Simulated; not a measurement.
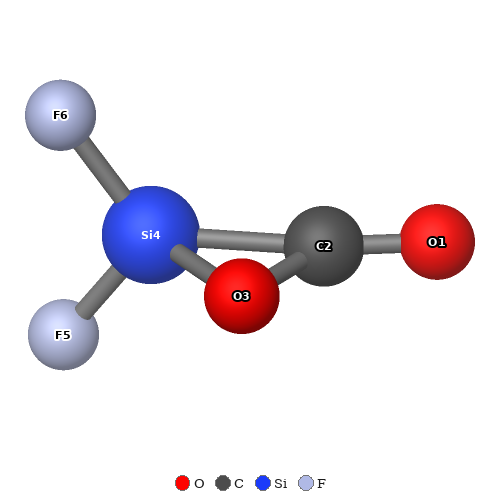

The system is CF₂O₂Si (SMILES O=C1O[Si]1(F)F) with the probe K+; the picture shows it without the atoms that are moved over the map. The probe is moved over the plane through the molecule's long axis and the normal of its main plane. Coordinates scanned: (1) x of the probe's K atom; (2) z of the probe's K atom. Nothing is relaxed (molecule and probe rigid). The grid has 11 × 9 points. At 27 points there is no value (left out of the scan, as a rule where atoms come close). Energies are in kJ/mol, from the lowest grid point. Energies and slopes of some neighbouring points disagree (a jump in structure or state, or too coarse a mesh). Level of theory: RKS PBE0-D4/def2-SVP.

Range: x of the probe's K atom from −5.60 to 5.60 Å; z of the probe's K atom from −4.48 to 4.48 Å.

What will the energy surface look like?

The lowest grid point is at x of the probe's K atom = −4.48 Å, z of the probe's K atom = −1.12 Å [nearest 1 O at 2.71 Å]. The highest grid point, x of the probe's K atom = 3.36 Å, z of the probe's K atom = 0.00 Å [nearest 2 F at 2.16 Å], lies 213 kJ/mol above the lowest.

```tsv
z of the probe's K atom ↓, x of the probe's K atom →	−5.60	−4.48	−3.36	−2.24	−1.12	0.00	1.12	2.24	3.36	4.48	5.60
4.48	61	56	53	58	68	80	85	85	84	83	82
3.36	49	34	26	40	68	99	106	94	76	78	80
2.24	32	7	–	–	–	–	–	162	80	66	75
1.12	18	10	–	–	–	–	–	–	130	64	70
0.00	15	19	–	–	–	–	–	–	213	62	68
−1.12	24	0	–	–	–	–	–	–	105	64	71
−2.24	39	14	5	–	–	–	–	113	77	67	75
−3.36	53	39	20	13	36	57	60	69	70	75	78
−4.48	61	55	46	35	31	39	55	68	76	78	79
```

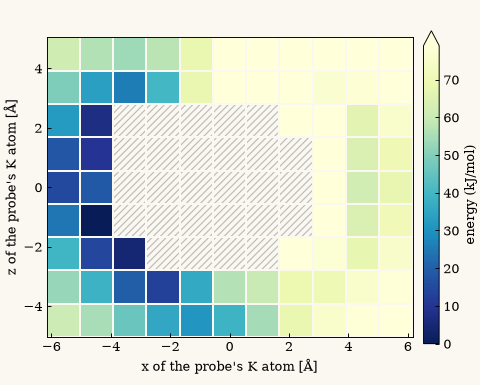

In the figure: one coloured cell a grid point, one colour for all values above the top of the scale, hatched blanks where no value was computed.

The whole map (72 points run) took 7.4 min on 1 thread of Arm Neoverse V2, with other jobs on the host.
